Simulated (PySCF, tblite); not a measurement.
# C3H13B2NO: geometry, infrared bands and NMR shifts

Wanted: the infrared bands and NMR shifts of C3H13B2NO (`CB(C)CO[BH2-][NH3+]`), by calculation.

Computed with tblite 0.8.0 and PySCF 2.14.0, with density-fitted response routines of our own, on a single molecule in the gas phase. Atoms are numbered from 0 throughout.

## (1) Starting geometry

20 atoms, charge 0, multiplicity 1; geometry from: force field or distance geometry start.

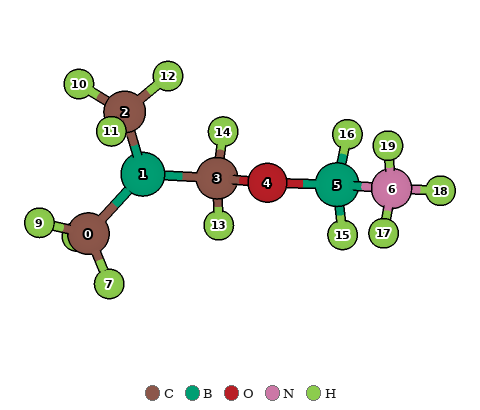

The starting geometry (carbon brown, boron teal, oxygen red, nitrogen pink, hydrogen green), atoms numbered.

## (2) Geometry optimisation with GFN2-xTB

What the job is given:

```
{"job": {"kind": "relax", "xc": "GFN2-xTB", "basis": "xTB"}, "charge": 0, "multiplicity": 1}
C     -2.685900    -0.411700     0.952400
B     -1.594500     0.088700    -0.090000
C     -1.839700     1.383900    -0.953200
C     -0.230500    -0.722200    -0.249800
O      0.844600     0.111100     0.114700
B      2.128900    -0.615700    -0.062000
N      3.295100     0.314700     0.321500
H     -2.258600    -0.414400     1.980400
H     -3.018400    -1.436500     0.683400
H     -3.574800     0.270900     0.937600
H     -2.761700     1.240400    -1.576400
H     -1.998400     2.256800    -0.285100
H     -0.988400     1.582700    -1.613500
H     -0.270900    -1.621100     0.424500
H     -0.166000    -1.048700    -1.302200
H      2.157200    -1.578700     0.658000
H      2.274400    -0.953800    -1.192800
H      3.189400     0.602700     1.321900
H      4.198500    -0.194900     0.213900
H      3.294400     1.156300    -0.286200
```

The run is started by

```
OMP_NUM_THREADS=1 python probes_run.py task.json out
```

This one command runs all jobs of the session in turn.

Standard output:

```text
step      E/eV     max force
  0    -611.84223    2.243
  1    -612.02851    0.822
  2    -612.09563    0.374
  3    -612.11863    0.367
  4    -612.13268    0.275
  5    -612.13998    0.189
  6    -612.14817    0.180
  7    -612.15441    0.187
  8    -612.15951    0.154
  9    -612.16364    0.146
 10    -612.16840    0.171
 11    -612.17337    0.149
 12    -612.17766    0.147
 13    -612.18133    0.146
 14    -612.18521    0.186
 15    -612.18989    0.190
 16    -612.19516    0.212
 17    -612.19961    0.198
 18    -612.20240    0.144
 19    -612.20424    0.094
 20    -612.20583    0.124
 21    -612.20726    0.106
 22    -612.20859    0.127
 23    -612.20999    0.115
 24    -612.21167    0.102
 25    -612.21367    0.127
 26    -612.21592    0.129
 27    -612.21818    0.137
 28    -612.22007    0.112
 29    -612.22137    0.097
 30    -612.22242    0.087
 31    -612.22369    0.097
 32    -612.22555    0.125
 33    -612.22803    0.134
 34    -612.23063    0.133
 35    -612.23354    0.137
 36    -612.23768    0.183
 37    -612.24203    0.249
 38    -612.24764    0.233
 39    -612.25360    0.331
 40    -612.26120    0.207
 41    -612.26713    0.366
 42    -612.27715    0.205
 43    -612.28361    0.247
 44    -612.29464    0.254
 45    -612.30224    0.270
 46    -612.30874    0.407
 47    -612.31604    0.165
 48    -612.32069    0.162
 49    -612.32952    0.257
 50    -612.33604    0.237
 51    -612.34515    0.234
 52    -612.35259    0.229
 53    -612.35826    0.246
 54    -612.36120    0.236
 55    -612.36715    0.232
 56    -612.37043    0.138
 57    -612.37364    0.098
 58    -612.37509    0.075
 59    -612.37691    0.077
 60    -612.37818    0.070
 61    -612.37943    0.080
 62    -612.38071    0.085
 63    -612.38233    0.106
 64    -612.38430    0.116
 65    -612.38644    0.128
 66    -612.38852    0.125
 67    -612.39060    0.123
 68    -612.39297    0.105
 69    -612.39550    0.104
 70    -612.39767    0.111
 71    -612.39928    0.125
 72    -612.40100    0.108
 73    -612.40267    0.085
 74    -612.40358    0.073
 75    -612.40448    0.058
 76    -612.40516    0.059
 77    -612.40581    0.053
 78    -612.40644    0.052
 79    -612.40702    0.055
 80    -612.40753    0.053
 81    -612.40793    0.041
 82    -612.40829    0.044
 83    -612.40863    0.036
 84    -612.40894    0.042
 85    -612.40921    0.039
 86    -612.40949    0.036
 87    -612.40984    0.045
 88    -612.41028    0.059
 89    -612.41077    0.070
 90    -612.41118    0.066
 91    -612.41150    0.051
 92    -612.41179    0.038
 93    -612.41210    0.047
 94    -612.41244    0.050
 95    -612.41284    0.069
 96    -612.41336    0.077
 97    -612.41399    0.064
 98    -612.41467    0.068
 99    -612.41538    0.064
100    -612.41607    0.061
101    -612.41667    0.048
102    -612.41721    0.065
103    -612.41778    0.055
104    -612.41833    0.051
105    -612.41882    0.041
106    -612.41929    0.055
107    -612.41986    0.064
108    -612.42064    0.065
109    -612.42160    0.058
110    -612.42253    0.052
111    -612.42319    0.056
112    -612.42370    0.056
113    -612.42428    0.057
114    -612.42512    0.063
115    -612.42628    0.066
116    -612.42730    0.079
117    -612.42832    0.079
118    -612.42964    0.081
119    -612.43121    0.067
120    -612.43270    0.073
121    -612.43398    0.088
122    -612.43540    0.092
123    -612.43679    0.119
124    -612.43863    0.097
125    -612.44087    0.105
126    -612.44517    0.137
127    -612.44791    0.189
128    -612.45169    0.173
129    -612.45545    0.165
130    -612.45677    0.138
131    -612.45807    0.074
132    -612.45870    0.066
133    -612.45928    0.050
134    -612.46020    0.048
135    -612.46072    0.042
136    -612.46119    0.067
137    -612.46147    0.030
138    -612.46165    0.044
139    -612.46180    0.032
140    -612.46198    0.031
141    -612.46206    0.021
142    -612.46215    0.018
143    -612.46220    0.017
144    -612.46226    0.017
145    -612.46235    0.024
146    -612.46248    0.025
147    -612.46269    0.037
148    -612.46297    0.039
149    -612.46328    0.034
150    -612.46360    0.037
151    -612.46392    0.036
152    -612.46423    0.036
153    -612.46451    0.034
154    -612.46477    0.043
155    -612.46502    0.045
156    -612.46530    0.041
157    -612.46565    0.049
158    -612.46617    0.050
159    -612.46668    0.053
160    -612.46725    0.049
161    -612.46767    0.059
162    -612.46815    0.043
163    -612.46847    0.038
164    -612.46889    0.038
165    -612.46908    0.040
166    -612.46929    0.033
167    -612.46946    0.024
168    -612.46956    0.021
169    -612.46962    0.019
170    -612.46966    0.013
171    -612.46971    0.015
172    -612.46975    0.012
173    -612.46978    0.011
174    -612.46981    0.012
175    -612.46983    0.012
176    -612.46986    0.013
177    -612.46989    0.014
178    -612.46992    0.016
179    -612.46995    0.014
180    -612.46998    0.017
181    -612.47001    0.017
182    -612.47006    0.014
183    -612.47011    0.016
184    -612.47017    0.016
185    -612.47023    0.020
186    -612.47028    0.016
187    -612.47032    0.014
188    -612.47035    0.013
189    -612.47041    0.019
190    -612.47050    0.029
191    -612.47061    0.032
192    -612.47072    0.023
193    -612.47081    0.024
194    -612.47088    0.017
195    -612.47095    0.016
196    -612.47104    0.021
197    -612.47115    0.022
198    -612.47125    0.025
199    -612.47136    0.020
200    -612.47146    0.027
201    -612.47156    0.030
202    -612.47168    0.033
203    -612.47182    0.034
204    -612.47196    0.032
205    -612.47211    0.031
206    -612.47228    0.028
207    -612.47249    0.031
208    -612.47264    0.024
209    -612.47272    0.013
210    -612.47276    0.012
211    -612.47279    0.010
```

Relaxation path: (not every step is listed)

| step | energy from step 0 (eV) | largest force (eV/Å) |
| --- | --- | --- |
| 0 | 0.0000 | 2.2433 |
| 1 | -0.1863 | 0.8218 |
| 2 | -0.2534 | 0.3741 |
| 3 | -0.2764 | 0.3673 |
| 4 | -0.2905 | 0.2753 |
| 5 | -0.2978 | 0.1886 |
| 6 | -0.3059 | 0.1804 |
| 7 | -0.3122 | 0.1868 |
| 8 | -0.3173 | 0.1537 |
| 27 | -0.3759 | 0.1371 |
| 46 | -0.4665 | 0.4074 |
| 65 | -0.5442 | 0.1276 |
| 84 | -0.5667 | 0.0421 |
| 103 | -0.5756 | 0.0551 |
| 122 | -0.5932 | 0.0920 |
| 141 | -0.6198 | 0.0213 |
| 160 | -0.6250 | 0.0494 |
| 179 | -0.6277 | 0.0145 |
| 198 | -0.6290 | 0.0246 |
| 206 | -0.6300 | 0.0281 |
| 207 | -0.6303 | 0.0311 |
| 208 | -0.6304 | 0.0244 |
| 209 | -0.6305 | 0.0135 |
| 210 | -0.6305 | 0.0117 |
| 211 | -0.6306 | 0.0100 |

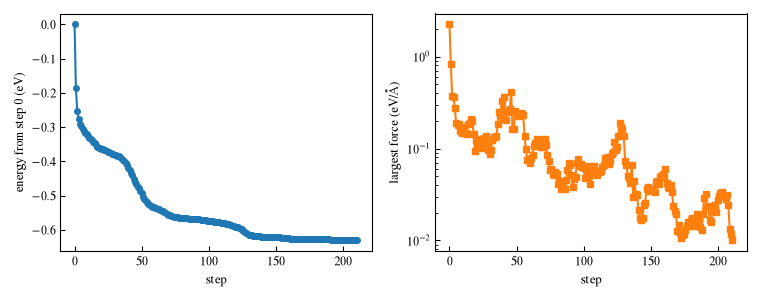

Energy and largest force along the relaxation.

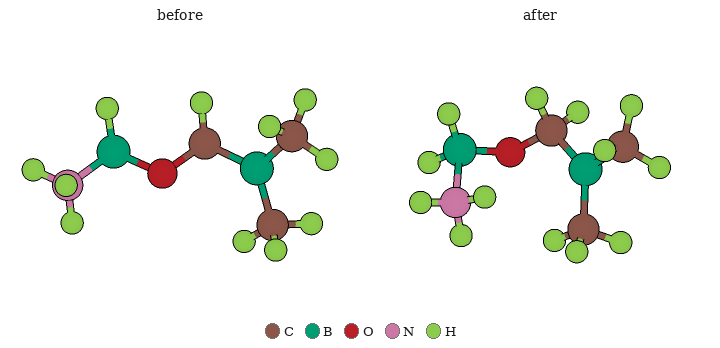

The geometry before (left) and after (right).

Close pairs (by a distance rule), those that changed most:

| bond | before (Å) | after (Å) | change (Å) |
| --- | --- | --- | --- |
| B5–N6 | 1.540 | 1.812 | +0.272 |
| O4–B5 | 1.486 | 1.395 | -0.091 |
| N6–H17 | 1.046 | 1.012 | -0.035 |
| C0–H9 | 1.121 | 1.088 | -0.033 |
| C2–H10 | 1.122 | 1.090 | -0.032 |
| N6–H18 | 1.043 | 1.011 | -0.032 |
| N6–H19 | 1.038 | 1.011 | -0.027 |
| C0–H8 | 1.110 | 1.088 | -0.023 |

The final coordinates are the input of the step that follows.

## (3) Infrared spectrum with GFN2-xTB

What the job is given:

```
{"job": {"kind": "ir", "xc": "GFN2-xTB", "basis": "xTB"}, "charge": 0, "multiplicity": 1}
C     -2.365141    -0.253110     1.035390
B     -1.220806    -0.024332    -0.029398
C     -1.025783     1.400268    -0.683203
C     -0.297866    -1.243760    -0.440039
O      0.894899    -0.941561    -1.144342
B      2.109256    -0.899867    -0.459280
N      2.147256     0.731519     0.328524
H     -2.029075     0.099590     2.011831
H     -2.636968    -1.298714     1.161509
H     -3.270221     0.307267     0.809730
H     -1.904059     1.646329    -1.279986
H     -0.942898     2.197330     0.056274
H     -0.166021     1.447148    -1.347079
H     -0.063016    -1.887315     0.423975
H     -0.902460    -1.881053    -1.109387
H      2.233579    -1.606662     0.500070
H      3.027405    -0.832186    -1.203941
H      1.301237     0.800130     0.879337
H      2.972950     0.833728     0.902904
H      2.132583     1.415929    -0.415926
```

Standard output:

```text
mode    cm-1     km/mol
  1      34.3      2.16
  2      59.3      7.47
  3      77.2      7.78
  4      88.2      4.39
  5     114.2      7.90
  6     149.1      2.43
  7     165.0      6.45
  8     260.3     20.88
  9     268.8      2.14
 10     300.4      6.23
 11     355.7    158.81
 12     382.9     15.37
 13     448.3      1.17
 14     543.1     24.15
 15     591.8     44.64
 16     630.0      4.31
 17     698.3      3.25
 18     741.8      1.37
 19     839.6      7.27
 20     859.0     18.16
 21     893.4     93.27
 22     905.1    101.06
 23     915.0     29.75
 24     994.3     46.47
 25    1044.2    187.13
 26    1095.3    148.91
 27    1110.6    293.89
 28    1144.8     76.39
 29    1165.4    203.87
 30    1207.7      7.44
 31    1224.4    195.78
 32    1303.8     10.49
 33    1380.6     31.37
 34    1392.4     22.04
 35    1436.9      7.61
 36    1483.1     11.62
 37    1487.5     33.09
 38    1492.1      9.72
 39    1492.4      5.05
 40    1500.6      7.02
 41    1511.7     40.07
 42    2365.6    266.05
 43    2508.5    267.76
 44    2798.9     52.67
 45    2832.1     64.28
 46    2987.7      3.62
 47    2991.8     68.44
 48    3010.2     15.76
 49    3026.1     50.02
 50    3034.7     31.10
 51    3038.5     25.33
 52    3438.6      5.81
 53    3477.5     10.48
 54    3487.5      9.02
```

Which atoms move in the most intense modes:

| cm⁻¹ | km/mol | atoms |
| --- | --- | --- |
| 356 | 158.8 | B5 52 %, H18 15 %, O4 11 % |
| 1044 | 187.1 | H15 49 %, H16 28 % |
| 1095 | 148.9 | O4 32 %, C3 17 %, B1 13 % |
| 1111 | 293.9 | H17 24 %, H19 23 %, H18 20 %, N6 11 % |
| 1165 | 203.9 | B1 54 %, C3 14 % |
| 1224 | 195.8 | H16 30 %, H15 30 %, B5 17 %, H14 10 % |
| 2366 | 266.1 | H15 93 % |
| 2508 | 267.8 | H16 93 % |

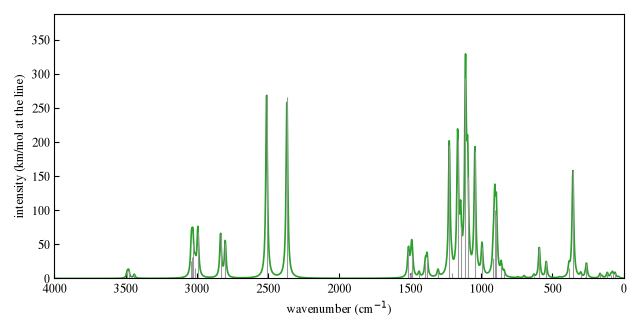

The infrared spectrum from these modes, unscaled. Lines are broadened to a width of 14 cm⁻¹ (Lorentzian).

## (4) NMR shieldings: PBE0/pcSseg-1

Same as in step 3 but for these lines:

```diff
@@ -1,2 +1,2 @@
-{"job": {"kind": "ir", "xc": "GFN2-xTB", "basis": "xTB"}, "charge": 0, "multiplicity": 1}
+{"job": {"kind": "nmr", "xc": "PBE0", "basis": "pcSseg-1"}, "charge": 0, "multiplicity": 1}
 C     -2.365141    -0.253110     1.035390
```

With the program's defaults for keys left out, this is: GIAO PBE0/pcSseg-1 NMR shielding, non-relativistic, gas phase.

Standard output:

```text
coarse grid: 15640 points
cycle   1  E = -301.2756973997  dE =  4.745e-01  |g| = 7.672e-01  |ddm| = 3.620e+00
cycle   2  E = -301.1511796375  dE =  1.245e-01  |g| = 1.127e+00  |ddm| = 2.210e+00
cycle   3  E = -301.4070698059  dE = -2.559e-01  |g| = 1.663e-01  |ddm| = 1.590e+00
cycle   4  E = -301.4121826021  dE = -5.113e-03  |g| = 4.141e-02  |ddm| = 1.393e-01
cycle   5  E = -301.4125701937  dE = -3.876e-04  |g| = 1.008e-02  |ddm| = 4.015e-02
cycle   6  E = -301.4125941478  dE = -2.395e-05  |g| = 2.896e-03  |ddm| = 1.066e-02
cycle   7  E = -301.4125958400  dE = -1.692e-06  |g| = 6.661e-04  |ddm| = 2.131e-03
final grid: 148080 points
cycle   8  E = -301.4562461959  dE = -6.258e-05  |g| = 1.108e-02  |ddm| = 3.215e-02
cycle   9  E = -301.4562308801  dE =  1.532e-05  |g| = 1.445e-02  |ddm| = 1.699e-02
cycle  10  E = -301.4562722142  dE = -4.133e-05  |g| = 1.814e-03  |ddm| = 1.041e-02
cycle  11  E = -301.4562728823  dE = -6.681e-07  |g| = 2.340e-04  |ddm| = 1.952e-03
cycle  12  E = -301.4562728929  dE = -1.056e-08  |g| = 7.574e-05  |ddm| = 2.450e-04
cycle  13  E = -301.4562728942  dE = -1.299e-09  |g| = 2.259e-05  |ddm| = 7.170e-05
cycle  14  E = -301.4562728943  dE = -9.823e-11  |g| = 6.055e-06  |ddm| = 1.912e-05
converged SCF energy = -301.4562728943

GIAO shielding tensors (ppm)
atom      isotropic    diamagn.    paramagn.     s11        s22        s33       span
  0 C      175.503     252.787     -77.284    154.652    181.586    190.270     35.618
  1 B        7.672     189.819    -182.147    -58.263    -36.705    117.985    176.248
  2 C      175.957     254.411     -78.454    152.459    183.648    191.764     39.305
  3 C      105.979     247.943    -141.965     73.556     90.728    153.652     80.096
  4 O      273.846     396.838    -122.992    201.147    281.508    338.883    137.736
  5 B       98.097     189.223     -91.125     85.266     97.207    111.819     26.552
  6 N      220.085     320.034     -99.949    203.227    214.416    242.613     39.387
  7 H       31.377      30.962       0.415     28.193     29.118     36.821      8.628
  8 H       30.785      30.614       0.172     26.872     29.908     35.577      8.706
  9 H       30.798      29.675       1.122     26.563     29.663     36.167      9.604
 10 H       31.040      30.278       0.762     26.438     28.879     37.804     11.366
 11 H       31.353      32.013      -0.660     28.103     30.031     35.925      7.822
 12 H       30.004      33.878      -3.874     26.220     29.637     34.156      7.937
 13 H       27.596      31.357      -3.761     24.061     26.709     32.017      7.956
 14 H       27.156      29.524      -2.368     22.445     26.686     32.336      9.891
 15 H       28.480      31.293      -2.813     24.820     28.990     31.629      6.810
 16 H       28.200      30.446      -2.246     24.714     28.323     31.563      6.849
 17 H       29.936      35.326      -5.390     24.449     27.715     37.644     13.195
 18 H       30.184      30.122       0.062     24.439     25.159     40.954     16.515
 19 H       29.728      32.300      -2.572     24.433     27.168     37.584     13.152
```

Run time: 30 s. Hardware: 1 thread of Arm Neoverse V1, shared host; peak memory 0.83 GiB.

The references, computed at this level on geometries of the same kind, shield at (ppm): 1H TMS 31.72, 13C TMS 186.9, 15N NH3 267.7, 17O H2O 336.1, 11B BF3·OEt2 100.1. Their shielding less the atom's gives the shift. The references are single molecules in the gas phase, so shifts against H2O, NH3, PH3, H3PO4 or CFCl3 are not on the usual liquid scales and can be off by tens of ppm. Atoms listed in one row are averaged.

| atoms | environment | σ (ppm) | δ (ppm) | δ scaled to CDCl3 |
| --- | --- | --- | --- | --- |
| C3 | sp3 CH2 bonded to B and O | 106.0 | 80.9 | 77.1 |
| C0, C2 | methyl carbon bonded to B | 175.7 | 11.2 | 9.0 |
| H13, H14 | hydrogen on an sp3 CH2 bonded to B and O | 27.38 | 4.34 | 4.20 |
| H15, H16 | hydrogen on a boron bonded to N, O | 28.34 | 3.38 | – |
| H17, H18, H19 | hydrogen on a donor nitrogen of a Lewis adduct | 29.95 | 1.77 | – |
| H7, H8, H9, H10, H11, H12 | hydrogen on a methyl carbon bonded to B | 30.89 | 0.82 | 0.88 |
| B1 | boron bonded to 3 C | 7.7 | 92.4 | – |
| B5 | boron bonded to N, O, 2 H | 98.1 | 2.0 | – |
| O4 | oxygen bonded to C, B | 273.8 | 62.2 | – |
| N6 | donor nitrogen of a Lewis adduct | 220.1 | 47.6 | – |

The scaled column applies a straight-line fit of computed shieldings to shifts measured in CDCl3 (root-mean-square error 0.16 ppm for H, 1.9 ppm for C).

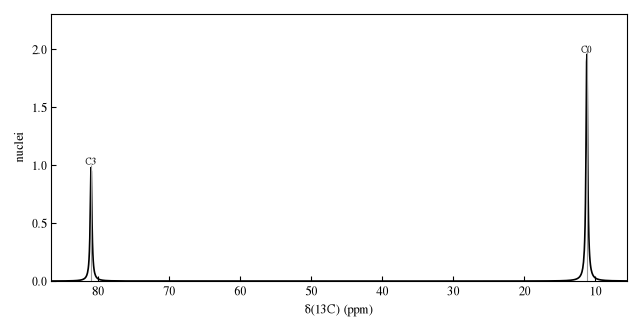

13C lines at the computed shifts, without couplings. Lines are broadened to a width of 0.28 ppm (Lorentzian).

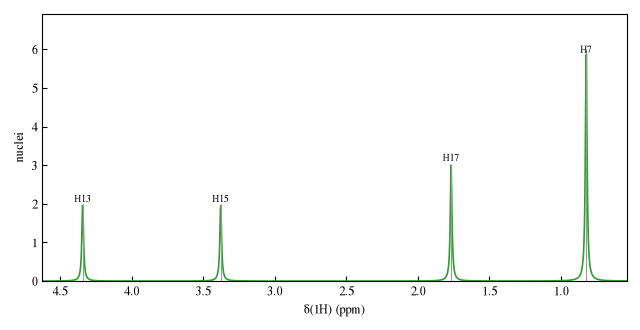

1H lines at the computed shifts, without couplings. Lines are broadened to a width of 0.01 ppm (Lorentzian).

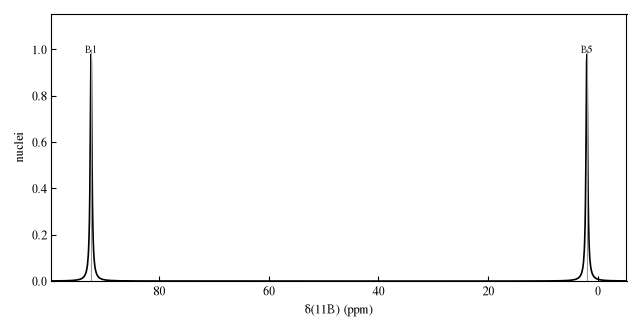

11B lines at the computed shifts, without couplings. Lines are broadened to a width of 0.36 ppm (Lorentzian).

Charges from the same density, by scheme (e):

| atoms | Mulliken | IAO | Hirshfeld | ESP fit |
| --- | --- | --- | --- | --- |
| C0, C2 | -0.51 | -0.58 | -0.20 | -0.78 |
| B1 | 0.33 | 0.32 | 0.20 | 0.69 |
| C3 | -0.09 | -0.20 | -0.07 | -0.01 |
| O4 | -0.56 | -0.45 | -0.21 | -0.52 |
| B5 | 0.26 | 0.00 | 0.03 | 0.47 |
| N6 | -0.40 | -0.48 | -0.12 | -0.71 |

IAO charges:

C0 -0.58; B1 0.32; C2 -0.58; C3 -0.20; O4 -0.45; B5 0.00; N6 -0.48; H7 0.16; H8 0.15; H9 0.15; H10 0.17; H11 0.15; H12 0.14; H13 0.13; H14 0.16; H15 -0.06; H16 -0.03; H17 0.28; H18 0.29; H19 0.29

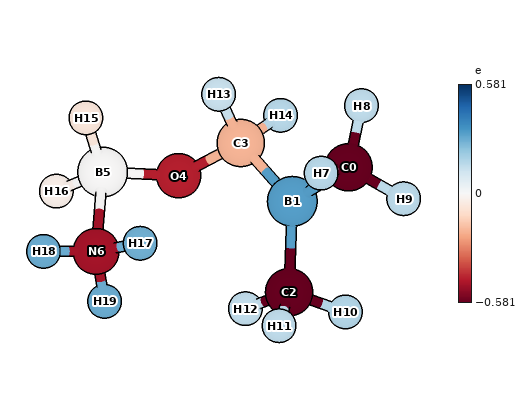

IAO charges, as colours on the atoms.

Mayer bond orders: C0–B1 1.04, B1–C2 1.06, B1–C3 1.03, C3–O4 0.89, O4–B5 1.02, B5–N6 0.43.

## (5) What came out

```
                                                               quantity                       value
                              strongest single infrared mode (GFN2-xTB)       1111 cm⁻¹, 294 km/mol
                                           zero-point energy (GFN2-xTB)              104.1 kcal/mol
13C shifts against TMS (PBE0/pcSseg-1, means over atoms taken as alike)              80.9, 11.2 ppm
 1H shifts against TMS (PBE0/pcSseg-1, means over atoms taken as alike)  4.34, 3.38, 1.77, 0.82 ppm
                            11B shifts against BF3·OEt2 (PBE0/pcSseg-1)               92.4, 2.0 ppm
                                 17O shifts against H2O (PBE0/pcSseg-1)                    62.2 ppm
                                 15N shifts against NH3 (PBE0/pcSseg-1)                    47.6 ppm
```

What this shows: Over 211 steps the energy fell by 0.631 eV; of the close pairs, B5–N6 changed most, 1.540 to 1.812 Å. No mode is imaginary among the 54: a minimum at this level. The strongest single mode, at 1111 cm⁻¹, is carried by H17, H19, H18, N6. GFN2-xTB is a fitted tight-binding method: band positions and strengths are rough. Its intensities can rank the bands wrongly. H13, H14 (mean) (hydrogen on an sp3 CH2 bonded to B and O) lies farthest downfield among hydrogen, at 4.34 ppm; its carbon carries O, hence the downfield position. At PBE0/pcSseg-1: The widest tensor belongs to B1: span 176 ppm, with a paramagnetic part of -182 ppm.
